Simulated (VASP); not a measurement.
# From one sheet to two: 1T-ZrSe2 monolayer, part 3 of 5

What are the lattice, gap and band positions of 1T-ZrSe2 monolayer, and what does a second sheet change?

VASP 6.6.1, plane waves and PAW; the level of theory is named at each step.

So far, least gap on mesh and path (eV): step 4 (potential and states of the slab) 0.360.

### Step 7. With spin-orbit coupling

This step: PBE with D3(BJ), spin-orbit coupling; plane waves and PAW (Zr_sv, Se) (VASP 6.6.1).

For heavy elements spin-orbit coupling shifts the highest filled levels.

INCAR

```
SYSTEM = ZrSe2
PREC = Normal
ENCUT = 350
EDIFF = 1E-06
NELM = 120
ISMEAR = 0
SIGMA = 0.03
LREAL = .FALSE.
ALGO = Fast
GGA = PE
IVDW = 12
LNONCOLLINEAR = .TRUE.
MAGMOM = 0 0 0 0 0 0 0 0 0
NBANDS = 36
GGA_COMPAT = .FALSE.
LASPH = .TRUE.
LSORBIT = .TRUE.
LMAXMIX = 4
LWAVE = .FALSE.
LCHARG = .FALSE.
KPAR = 4
IDIPOL = 3
LDIPOL = .TRUE.
DIPOL = 0.5 0.5 0.5
```

POSCAR

```
ZrSe2
1.0
    3.7511859214      0.0000000000      0.0000000000
   -1.8755929607      3.2486223022      0.0000000000
    0.0000000000      0.0000000000     22.0000000000
Zr Se
1 2
Direct
    0.0000000000      0.0000000000      0.5000000000
    0.3333333333      0.6666666667      0.4274063467
    0.6666666667      0.3333333333      0.5725936533
```

KPOINTS

```
Automatic mesh
0
Gamma
9 9 1
0 0 0
```

KPOINTS_OPT

```
Line mode
14
Line-mode
Reciprocal
  0.00000000   0.00000000   0.00000000 GAMMA
  0.50000000   0.00000000   0.00000000 M

  0.50000000   0.00000000   0.00000000 M
  0.33333333   0.33333333   0.00000000 K

  0.33333333   0.33333333   0.00000000 K
  0.00000000   0.00000000   0.00000000 GAMMA
```

The projector-augmented-wave data sets are Zr_sv and Se (PBE family, release 64).

Command:

```sh
$ mpirun -np 4 vasp_ncl
```

Log:

```text
[... set-up lines as in an earlier step ...]
 entering main loop
       N       E                     dE             d eps       ncg     rms          rms(c)
DAV:   1     0.164653081499E+03    0.16465E+03   -0.83787E+03  1064   0.752E+02
DAV:   2    -0.472147638604E+00   -0.16513E+03   -0.15955E+03  1228   0.214E+02
DAV:   3    -0.201740807234E+02   -0.19702E+02   -0.19533E+02  1332   0.659E+01
DAV:   4    -0.212789205095E+02   -0.11048E+01   -0.10997E+01  1344   0.144E+01
DAV:   5    -0.213072519103E+02   -0.28331E-01   -0.28320E-01  1276   0.190E+00    0.137E+01
RMM:   6    -0.197210989219E+02    0.15862E+01   -0.31520E+00  1010   0.924E+00    0.563E+00
RMM:   7    -0.196864272170E+02    0.34672E-01   -0.93486E-01  1189   0.437E+00    0.191E+00
RMM:   8    -0.196819830129E+02    0.44442E-02   -0.20437E-01  1325   0.230E+00    0.793E-01
RMM:   9    -0.196853127782E+02   -0.33298E-02   -0.73299E-02  1471   0.108E+00    0.378E-01
RMM:  10    -0.196867634360E+02   -0.14507E-02   -0.28829E-02  1460   0.707E-01    0.246E-01
RMM:  11    -0.196874656694E+02   -0.70223E-03   -0.11765E-02  1370   0.594E-01    0.200E-01
RMM:  12    -0.196869270650E+02    0.53860E-03   -0.73742E-03  1372   0.416E-01    0.879E-02
RMM:  13    -0.196871537467E+02   -0.22668E-03   -0.27520E-03  1508   0.267E-01    0.379E-02
RMM:  14    -0.196874902973E+02   -0.33655E-03   -0.14441E-03  1565   0.158E-01    0.176E-02
RMM:  15    -0.196877460048E+02   -0.25571E-03   -0.55342E-04  1590   0.899E-02    0.873E-03
RMM:  16    -0.196878531937E+02   -0.10719E-03   -0.25219E-04  1569   0.588E-02    0.101E-02
WARNING in EDDRMM: call to ZHEGV failed, returncode =   6  3     15
RMM:  17    -0.196879662931E+02   -0.11310E-03   -0.99378E-05  1589   0.431E-02    0.522E-03
RMM:  18    -0.196880325050E+02   -0.66212E-04   -0.55528E-05  1498   0.288E-02    0.439E-03
RMM:  19    -0.196880604347E+02   -0.27930E-04   -0.23905E-05  1441   0.205E-02    0.299E-03
RMM:  20    -0.196880800097E+02   -0.19575E-04   -0.11424E-05  1356   0.147E-02    0.511E-03
RMM:  21    -0.196880899869E+02   -0.99773E-05   -0.59649E-06  1311   0.126E-02    0.416E-04
RMM:  22    -0.196880911000E+02   -0.11131E-05   -0.25532E-06  1057   0.811E-03    0.520E-04
RMM:  23    -0.196880917962E+02   -0.69619E-06   -0.14715E-06   967   0.661E-03
   1 F= -.20508512E+02 E0= -.20508512E+02  d E =-.545176E-09  mag=     0.0000    -0.0000     0.0000
 Start KPOINTS_OPT (optional k-point list driver)
k-point batch [1-12\42]
       N       E                     dE             ncg
DAV:   1    -0.274838138584E+04   -0.52835E+04     1112
DAV:   2    -0.460021042750E+04   -0.18518E+04     1172
DAV:   3    -0.483202308148E+04   -0.23181E+03     1332
DAV:   4    -0.484745435552E+04   -0.15431E+02     1392
DAV:   5    -0.484788875886E+04   -0.43440E+00     1288
DAV:   6    -0.484789413667E+04   -0.53778E-02     1216
DAV:   7    -0.484789429954E+04   -0.16287E-03     1348
DAV:   8    -0.484789430486E+04   -0.53206E-05     1132
DAV:   9    -0.484789430499E+04   -0.13095E-06      828
[...]
k-point batch [37-42\42]
       N       E                     dE             ncg
DAV:   1     0.168193088659E+04   -0.15141E+04      520
DAV:   2     0.600487027813E+03   -0.10814E+04      540
DAV:   3     0.459036368621E+03   -0.14145E+03      632
DAV:   4     0.446761009252E+03   -0.12275E+02      712
DAV:   5     0.446338584784E+03   -0.42242E+00      636
DAV:   6     0.446332082322E+03   -0.65025E-02      636
DAV:   7     0.446331911659E+03   -0.17066E-03      676
DAV:   8     0.446331906141E+03   -0.55181E-05      632
DAV:   9     0.446331905998E+03   -0.14303E-06      428
```

Run time: 2.6 min. Hardware: 4 MPI ranks of Intel Xeon Platinum 8259CL at 2.50GHz (Skylake/Cascade Lake), shared host; peak memory 1.7 GiB; 9.3 min of CPU time.

From OUTCAR (step 7):

```text
   k-points           NKPTS =     12   k-points in BZ     NKDIM =     12   number of bands    NBANDS=     36

   NELECT =      24.0000    total number of electrons

 dipolmoment           0.000000      0.000000     -0.000000 electrons x Angstroem

 E-fermi :  -2.4259

 k-point     1 :       0.0000    0.0000    0.0000
  band No.  band energies     occupation
    ...
     20      -3.9962      1.00000
     21      -2.8223      1.00000
     22      -2.8223      1.00000
     23      -2.5364      1.00000
     24      -2.5364      1.00000
     25      -1.6070      0.00000
     26      -1.6070      0.00000
     27      -1.5987      0.00000
     28      -1.5987      0.00000
     29      -1.0851      0.00000
    ...

 Edisp (eV)   -0.82042

  Total      -0.00479    -0.00479    -0.10925     0.00000    -0.00000     0.00000
  in kB      -0.02861    -0.02861    -0.65292     0.00000    -0.00000     0.00000
  external pressure =       -0.24 kB  Pullay stress =        0.00 kB

 POSITION                                       TOTAL-FORCE (eV/Angst)
 -----------------------------------------------------------------------------------
      0.00000      0.00000     11.00000         0.000000      0.000000      0.000000
     -0.00000      2.16575      9.40294         0.000000     -0.000000     -0.007294
      1.87559      1.08287     12.59706        -0.000000      0.000000      0.007294
 -----------------------------------------------------------------------------------
    total drift:                                0.000000      0.000000      0.000000

  FREE ENERGIE OF THE ION-ELECTRON SYSTEM (eV)
  ---------------------------------------------------
  free  energy   TOTEN  =       -20.5085119663 eV

  energy  without entropy=      -20.5085119657  energy(sigma->0) =      -20.50851197

 vacuum level on the upper side and lower side of the slab         2.682         2.682

 Spin-Orbit-Coupling matrix elements
 Ion:    1  E_soc:     -0.1406603
 Ion:    2  E_soc:     -0.0393787
 Ion:    3  E_soc:     -0.0393787

[... 7 parts as in an earlier step ...]

[... 8 further parts left out ...]
```

Numbers from this step:

```
electronic cycles                 : 23
free energy (TOTEN)               : -20.51 eV
Fermi energy                      : -2.426 eV
least gap on mesh and path        : 0.2041 eV
least direct gap on mesh and path : 0.9294 eV
dipole moment                     : 0, 0, 0 e·Å
```

On-site spin-orbit energy by atom:

| atom | on-site spin-orbit energy (eV) |
| --- | --- |
| Zr1 | -0.141 |
| Se2 | -0.039 |
| Se3 | -0.039 |

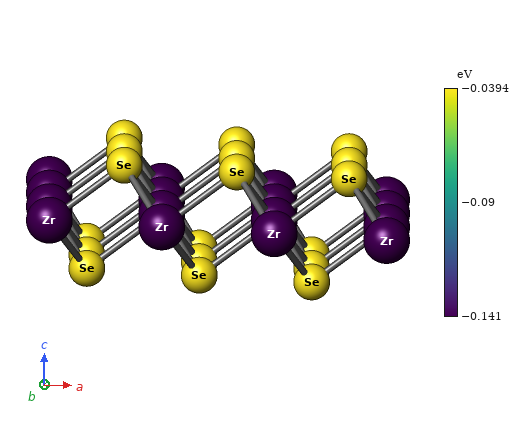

Atoms coloured by on-site spin-orbit energy. 3×3×1 cells are drawn. Some periodic images of atoms are drawn too.

The electronic bands at the labelled points (eV, zero at the valence-band top; v1 is the highest filled band, c1 the lowest empty one):

| point | v4 | v3 | v2 | v1 | c1 | c2 | c3 | c4 |
| --- | --- | --- | --- | --- | --- | --- | --- | --- |
| Γ | -0.29 | -0.29 | 0.00 | 0.00 | 0.93 | 0.93 | 0.94 | 0.94 |
| M | -1.78 | -1.78 | -1.18 | -1.18 | 0.20 | 0.20 | 2.49 | 2.49 |
| K | -2.37 | -2.37 | -2.20 | -2.20 | 1.74 | 1.74 | 2.19 | 2.19 |
| Γ | -0.29 | -0.29 | 0.00 | 0.00 | 0.93 | 0.93 | 0.94 | 0.94 |

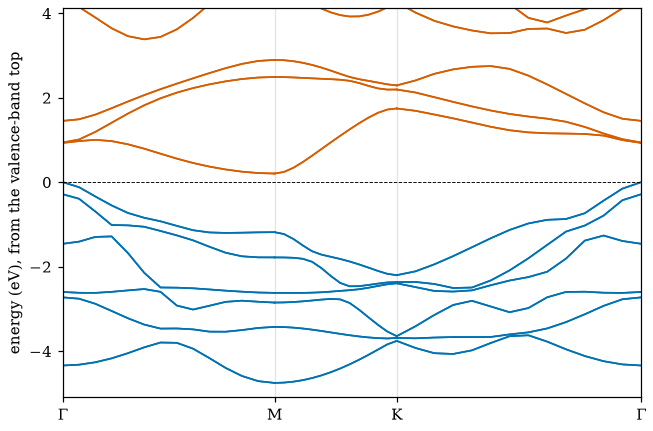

Electronic bands along the path; lines of filled and empty bands in two colours.

### Step 8. A rigid stacking

This step: PBE with D3(BJ); plane waves and PAW (Zr_sv, Se) (VASP 6.6.1).

System of this step: bilayer of 1T-ZrSe2 monolayer. The cell holds 6 atoms: 2 Zr and 4 Se. Its edges and angles: a = 3.751 Å, b = 3.751 Å, c = 26.488 Å, α = 90.0°, β = 90.0°, γ = 120.0°. upper sheet same orientation, shifted by (0.00, 0.00). Vacuum lies along c.

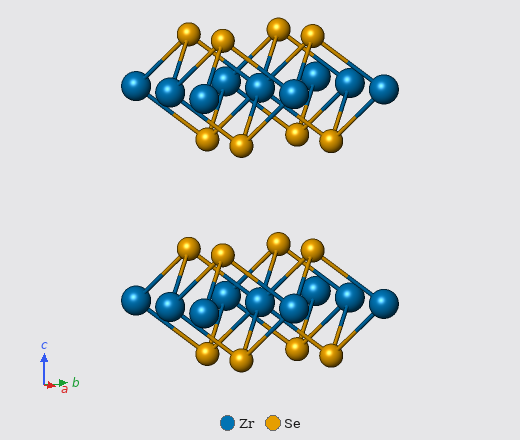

The cell of this step (zirconium blue, selenium orange). 2×2×1 cells are drawn. Some periodic images of atoms are drawn too.

Two rigid sheets are set at a typed distance in several high-symmetry stackings, to find where to start. The upper sheet is shifted or turned in the plane and never flipped over.

INCAR

```
SYSTEM = ZrSe2
PREC = Normal
ENCUT = 350
EDIFF = 1E-05
NELM = 120
ISMEAR = 0
SIGMA = 0.03
LREAL = .FALSE.
ALGO = Fast
GGA = PE
IVDW = 12
NBANDS = 30
LASPH = .TRUE.
LORBIT = 11
LWAVE = .FALSE.
LCHARG = .FALSE.
KPAR = 4
IDIPOL = 3
LDIPOL = .TRUE.
DIPOL = 0.5 0.5 0.5
```

POSCAR

```
ZrSe2
1.0
    3.7511859214      0.0000000000      0.0000000000
   -1.8755929607      3.2486223022      0.0000000000
    0.0000000000      0.0000000000     26.4882414904
Zr Se
2 4
Direct
    0.0000000000      0.0000000000      0.3811902900
    0.0000000000      0.0000000000      0.6188097100
    0.3333333300      0.6666666700      0.3208971000
    0.6666666700      0.3333333300      0.4414834700
    0.3333333300      0.6666666700      0.5585165300
    0.6666666700      0.3333333300      0.6791029000
```

KPOINTS is that of step 7.

Command:

```sh
$ mpirun -np 4 vasp_std
```

Log:

```text
[banner, memory and clock lines left out]
running    4 mpi-ranks, on    1 nodes
 distrk:  each k-point on    1 cores,    4 groups
 distr:  one band on    1 cores,    1 groups

 POSCAR found type information on POSCAR ZrSe
 POSCAR found :  2 types and       6 ions
 LDA part: xc-table for (Slater+PW92), standard interpolation
 POSCAR, INCAR and KPOINTS ok, starting setup
 FFT: planning ... GRIDC
 FFT: planning ... GRID_SOFT
 FFT: planning ... GRID
 WAVECAR not read
 entering main loop
       N       E                     dE             d eps       ncg     rms          rms(c)
DAV:   1     0.338602023237E+03    0.33860E+03   -0.18092E+04   872   0.975E+02
DAV:   2    -0.504516680883E+01   -0.34365E+03   -0.33580E+03   980   0.274E+02
DAV:   3    -0.399973224319E+02   -0.34952E+02   -0.34596E+02  1074   0.755E+01
DAV:   4    -0.422844818381E+02   -0.22872E+01   -0.22807E+01  1164   0.171E+01
DAV:   5    -0.423387697668E+02   -0.54288E-01   -0.54278E-01  1018   0.213E+00    0.186E+01
RMM:   6    -0.391142439756E+02    0.32245E+01   -0.10476E+01   870   0.123E+01    0.785E+00
RMM:   7    -0.392074482100E+02   -0.93204E-01   -0.41056E+00  1041   0.675E+00    0.258E+00
RMM:   8    -0.391976029704E+02    0.98452E-02   -0.10910E+00   939   0.453E+00    0.163E+00
RMM:   9    -0.391449725056E+02    0.52630E-01   -0.47413E-01  1061   0.298E+00    0.780E-01
RMM:  10    -0.391466027867E+02   -0.16303E-02   -0.10451E-01  1153   0.132E+00    0.391E-01
RMM:  11    -0.391483303605E+02   -0.17276E-02   -0.39101E-02  1222   0.675E-01    0.322E-01
RMM:  12    -0.391496597175E+02   -0.13294E-02   -0.24303E-02  1112   0.711E-01    0.306E-01
RMM:  13    -0.391490212906E+02    0.63843E-03   -0.95609E-03  1090   0.431E-01    0.662E-02
RMM:  14    -0.391495295570E+02   -0.50827E-03   -0.51177E-03  1225   0.207E-01    0.758E-02
RMM:  15    -0.391497008080E+02   -0.17125E-03   -0.15682E-03  1129   0.126E-01    0.810E-02
RMM:  16    -0.391506531631E+02   -0.95236E-03   -0.45137E-03  1227   0.301E-01    0.229E-01
RMM:  17    -0.391505624088E+02    0.90754E-04   -0.37629E-04  1135   0.112E-01    0.225E-01
RMM:  18    -0.391502073676E+02    0.35504E-03   -0.57181E-04  1097   0.905E-02    0.145E-01
RMM:  19    -0.391501499418E+02    0.57426E-04   -0.33366E-04  1076   0.616E-02    0.101E-01
RMM:  20    -0.391501295988E+02    0.20343E-04   -0.19385E-04  1057   0.536E-02    0.689E-02
RMM:  21    -0.391501596498E+02   -0.30051E-04   -0.47653E-04  1203   0.849E-02    0.241E-02
RMM:  22    -0.391502093061E+02   -0.49656E-04   -0.11711E-04   962   0.454E-02    0.440E-02
RMM:  23    -0.391502185083E+02   -0.92023E-05   -0.39325E-05   734   0.219E-02
   1 F= -.41111637E+02 E0= -.41111637E+02  d E =-.686578E-14
```

Run time: 36 s. Hardware: 4 MPI ranks; peak memory 0.92 GiB; 2.1 min of CPU time.

From OUTCAR (step 8):

```text
   k-points           NKPTS =     12   k-points in BZ     NKDIM =     12   number of bands    NBANDS=     30

   ENCUT  =  350.0 eV  25.72 Ry    5.07 a.u.   5.72  5.72 40.41*2*pi/ulx,y,z

   NELECT =      48.0000    total number of electrons

 E-fermi :  -0.6705

 k-point     1 :       0.0000    0.0000    0.0000
  band No.  band energies     occupation
    ...
     20      -1.5494      2.00000
     21      -0.9027      2.00000
     22      -0.9027      2.00000
     23      -0.8215      2.00000
     24      -0.8215      2.00000
     25       0.2397      0.00000
     26       0.2397      0.00000
     27       0.2518      0.00000
     28       0.2518      0.00000
     29       0.6734      0.00000
    ...

 Edisp (eV)   -1.96142

  Total      -0.34236    -0.34236    -0.67324     0.00000     0.00000     0.00000
  in kB      -1.69932    -1.69932    -3.34164     0.00000     0.00000     0.00000
  external pressure =       -2.25 kB  Pullay stress =        0.00 kB

 POSITION                                       TOTAL-FORCE (eV/Angst)
 -----------------------------------------------------------------------------------
      0.00000      0.00000     10.09706         0.000000      0.000000      0.049569
      0.00000      0.00000     16.39118         0.000000     -0.000000     -0.049569
     -0.00000      2.16575      8.50000         0.000000     -0.000000      0.000674
      1.87559      1.08287     11.69412        -0.000000      0.000000      0.054101
     -0.00000      2.16575     14.79412         0.000000      0.000000     -0.054101
      1.87559      1.08287     17.98824        -0.000000      0.000000     -0.000674
 -----------------------------------------------------------------------------------
    total drift:                               -0.000000      0.000000      0.000000

  FREE ENERGIE OF THE ION-ELECTRON SYSTEM (eV)
  ---------------------------------------------------
  free  energy   TOTEN  =       -41.1116371870 eV

  energy  without entropy=      -41.1116371870  energy(sigma->0) =      -41.11163719

 vacuum level on the upper side and lower side of the slab         4.354         4.354

[... 3 parts as in an earlier step ...]

[... 13 further parts left out ...]
```

Numbers from this step:

```yaml
electrons: 48
free_energy_toten: -41.11 eV
fermi_energy: -0.6705 eV
gap_on_the_k_mesh: 0.3064 eV
least_direct_gap_on_the_k_mesh: 1.061 eV
```

Force by atom:

| atom | x (eV/Å) | y (eV/Å) | z (eV/Å) | size |
| --- | --- | --- | --- | --- |
| Zr1 | 0.0000 | 0.0000 | 0.0496 | 0.0496 |
| Zr2 | 0.0000 | 0.0000 | -0.0496 | 0.0496 |
| Se3 | 0.0000 | 0.0000 | 0.0007 | 0.0007 |
| Se4 | 0.0000 | 0.0000 | 0.0541 | 0.0541 |
| Se5 | 0.0000 | 0.0000 | -0.0541 | 0.0541 |
| Se6 | 0.0000 | 0.0000 | -0.0007 | 0.0007 |

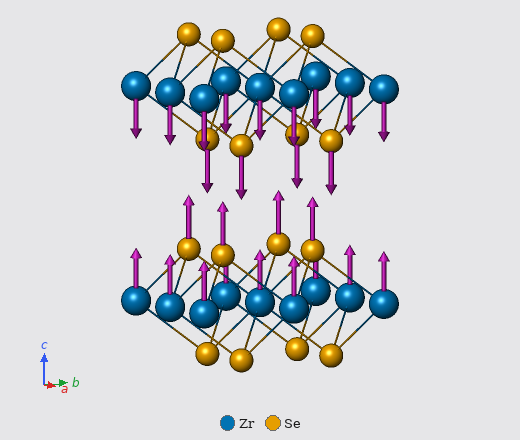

Force as arrows, the longest 0.0541 eV/Å. 2×2×1 cells are drawn. Some periodic images of atoms are drawn too.

Energy at zero smearing: -41.11164 eV.

### Step 9. A rigid stacking

INCAR is that of step 8.

POSCAR

```
ZrSe2
1.0
    3.7511859214      0.0000000000      0.0000000000
   -1.8755929607      3.2486223022      0.0000000000
    0.0000000000      0.0000000000     26.4882414904
Zr Se
2 4
Direct
    0.0000000000      0.0000000000      0.3811902900
    0.3333333300      0.6666666700      0.6188097100
    0.3333333300      0.6666666700      0.3208971000
    0.6666666700      0.3333333300      0.4414834700
    0.6666666700      0.3333333300      0.5585165300
    0.0000000000      1.0000000000      0.6791029000
```

KPOINTS is that of step 8.

Command:

```sh
$ mpirun -np 4 vasp_std
```

Log:

```text
[... set-up lines as in an earlier step ...]
 entering main loop
       N       E                     dE             d eps       ncg     rms          rms(c)
DAV:   1     0.337048577354E+03    0.33705E+03   -0.18119E+04   880   0.976E+02
DAV:   2    -0.384347708809E+01   -0.34089E+03   -0.33236E+03   960   0.271E+02
DAV:   3    -0.394527172332E+02   -0.35609E+02   -0.35276E+02  1066   0.760E+01
DAV:   4    -0.421114664233E+02   -0.26587E+01   -0.26521E+01  1202   0.172E+01
[...]
RMM:  20    -0.390160600716E+02   -0.17184E-04   -0.36545E-05   697   0.291E-02    0.116E-01
RMM:  21    -0.390160240654E+02    0.36006E-04   -0.71657E-05   976   0.324E-02    0.909E-02
RMM:  22    -0.390160177295E+02    0.63359E-05   -0.20702E-05   649   0.206E-02
   1 F= -.40971382E+02 E0= -.40971382E+02  d E =-.156784E-09
```

It took 34 s on 4 MPI ranks; peak memory 0.92 GiB.

OUTCAR, selected parts (step 9):

```text
 Edisp (eV)   -1.95536

  Total      -0.32695    -0.32695     0.58970     0.00000     0.00000     0.00000
  in kB      -1.62284    -1.62284     2.92697     0.00000     0.00000     0.00000
  external pressure =       -0.11 kB  Pullay stress =        0.00 kB

 POSITION                                       TOTAL-FORCE (eV/Angst)
 -----------------------------------------------------------------------------------
      0.00000      0.00000     10.09706        -0.000000      0.000000      0.055189
     -0.00000      2.16575     16.39118         0.000000     -0.000000     -0.055189
     -0.00000      2.16575      8.50000        -0.000000      0.000000     -0.022237
      1.87559      1.08287     11.69412         0.000000     -0.000000     -0.345331
      1.87559      1.08287     14.79412        -0.000000      0.000000      0.345331
      0.00000      0.00000     17.98824         0.000000     -0.000000      0.022237
 -----------------------------------------------------------------------------------
    total drift:                                0.000026     -0.000015     -0.000008

  FREE ENERGIE OF THE ION-ELECTRON SYSTEM (eV)
  ---------------------------------------------------
  free  energy   TOTEN  =       -40.9713822045 eV

  energy  without entropy=      -40.9713822044  energy(sigma->0) =      -40.97138220

[... 2 parts as in an earlier step ...]

[... 1 further part left out ...]
[key lines of the parts left out:]
E-fermi :  -0.6822
```

Energy at zero smearing: -40.97138 eV.

### Step 10. A rigid stacking

INCAR is that of step 9.

POSCAR

```
ZrSe2
1.0
    3.7511859214      0.0000000000      0.0000000000
   -1.8755929607      3.2486223022      0.0000000000
    0.0000000000      0.0000000000     26.4882414904
Zr Se
2 4
Direct
    0.0000000000      0.0000000000      0.3811902900
    0.6666666700      0.3333333300      0.6188097100
    0.3333333300      0.6666666700      0.3208971000
    0.6666666700      0.3333333300      0.4414834700
    1.0000000000      0.0000000000      0.5585165300
    0.3333333300      0.6666666700      0.6791029000
```

KPOINTS is that of step 9.

Command:

```sh
$ mpirun -np 4 vasp_std
```

Log:

```text
[... set-up lines as in an earlier step ...]
 entering main loop
       N       E                     dE             d eps       ncg     rms          rms(c)
DAV:   1     0.322326209877E+03    0.32233E+03   -0.18277E+04   880   0.977E+02
DAV:   2    -0.600231250511E+01   -0.32833E+03   -0.31886E+03   970   0.268E+02
DAV:   3    -0.399112669912E+02   -0.33909E+02   -0.33371E+02  1066   0.730E+01
DAV:   4    -0.422575513502E+02   -0.23463E+01   -0.23390E+01  1170   0.170E+01
[...]
RMM:  22    -0.391186955393E+02   -0.55727E-04   -0.14521E-04  1024   0.519E-02    0.232E-02
RMM:  23    -0.391187353082E+02   -0.39769E-04   -0.87808E-05   906   0.378E-02    0.389E-02
RMM:  24    -0.391187405258E+02   -0.52175E-05   -0.11453E-05   596   0.200E-02
   1 F= -.41078993E+02 E0= -.41078993E+02  d E =-.204629E-09
```

Wall time 36 s (4 MPI ranks); peak memory 0.93 GiB; 2.1 min of CPU time.

Parts of OUTCAR (step 10):

```text
 Edisp (eV)   -1.96025

  Total      -0.26006    -0.26006    -0.39544     0.00000     0.00000    -0.00000
  in kB      -1.29082    -1.29082    -1.96279     0.00000     0.00000    -0.00000
  external pressure =       -1.51 kB  Pullay stress =        0.00 kB

 POSITION                                       TOTAL-FORCE (eV/Angst)
 -----------------------------------------------------------------------------------
      0.00000      0.00000     10.09706        -0.000000     -0.000000      0.026272
      1.87559      1.08287     16.39118         0.000000      0.000000     -0.026272
     -0.00000      2.16575      8.50000        -0.000000      0.000000      0.006323
      1.87559      1.08287     11.69412         0.000000     -0.000000     -0.012952
      0.00000      0.00000     14.79412        -0.000000     -0.000000      0.012952
     -0.00000      2.16575     17.98824         0.000000     -0.000000     -0.006323
 -----------------------------------------------------------------------------------
    total drift:                               -0.000026      0.000015      0.000008

  FREE ENERGIE OF THE ION-ELECTRON SYSTEM (eV)
  ---------------------------------------------------
  free  energy   TOTEN  =       -41.0789931296 eV

  energy  without entropy=      -41.0789931294  energy(sigma->0) =      -41.07899313

[... 2 parts as in an earlier step ...]

[... 1 further part left out ...]
[key lines of the parts left out:]
E-fermi :  -0.6943
```

Energy at zero smearing: -41.07899 eV.

[end of part 3 of 5]

[Lines on the potential files, build, host, timing and source positions are cut from VASP's logs without a mark.]

[Logs are printed without paths, hosts, clocks, repeated set-up lines and the standing remarks that a program may print on its own settings, such as how far it seeks lower states.]

[Hosts, paths, dates, database ids (printed as entryN), source tags and the programs' standing remarks are cut or masked in the printed files.]

[Runs that stopped without an error message from VASP are left out.]

[In band tables of VASP the shares of atoms and orbitals are scaled to a sum of 1 inside the atoms' spheres.]
